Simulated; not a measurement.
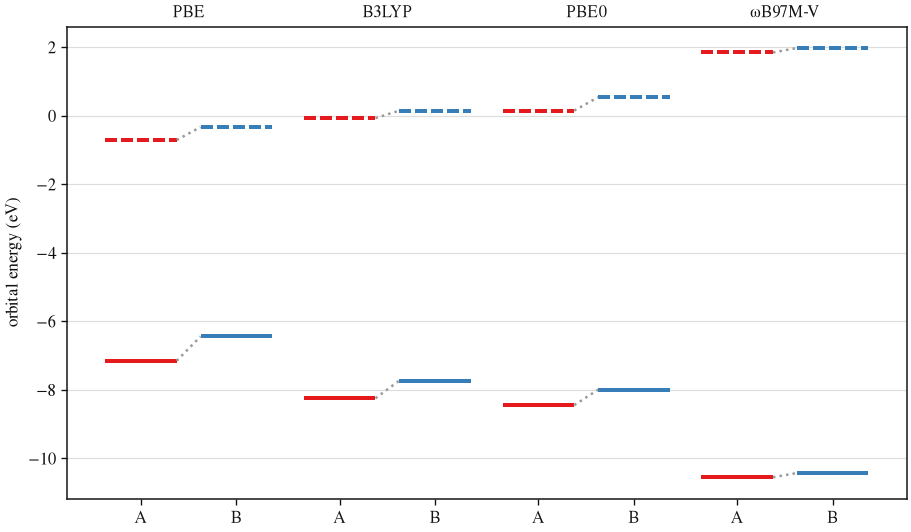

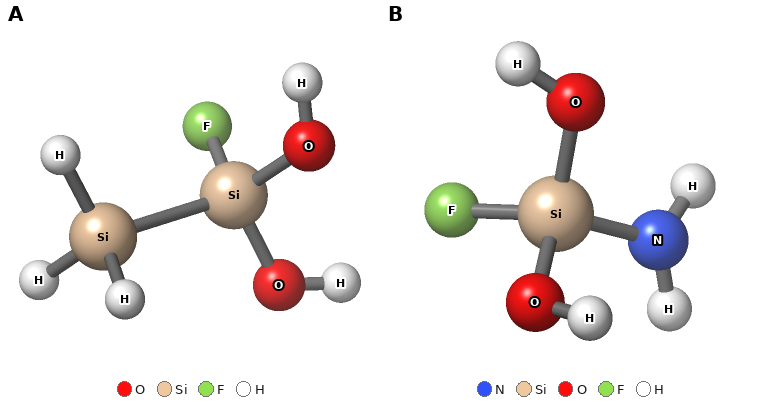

One change: A, Si₂H₅O₂F (SMILES O[Si](O)(F)[SiH3]), becomes B, SiNH₄O₂F (SMILES N[Si](O)(O)F). SiH₃ on Si is replaced by NH₂. HOMO (solid) and LUMO (dashed) computed in def2-TZVPP at PBE0-D4/def2-TZVP geometries, both minima by their frequencies, gas phase. Empty levels above zero depend strongly on the basis.

> What does the change do to HOMO and LUMO?

PBE: the HOMO rises by 0.71 eV, the LUMO rises by 0.38 eV, and the separation goes from 6.44 to 6.11 eV. B3LYP: the HOMO rises by 0.52 eV, the LUMO rises by 0.22 eV, and the separation goes from 8.18 to 7.88 eV. PBE0: the HOMO rises by 0.45 eV, the LUMO rises by 0.39 eV, and the separation goes from 8.59 to 8.54 eV. ωB97M-V: the HOMO rises by 0.12 eV, the LUMO rises by 0.13 eV, and the separation goes from 12.39 to 12.40 eV.

> Do the functionals agree on the effect?

They agree on the direction for both levels; the HOMO shift lies between 0.12 and 0.71 eV and the LUMO shift between 0.13 and 0.39 eV, while the separations themselves differ by up to 6.3 eV between functionals.
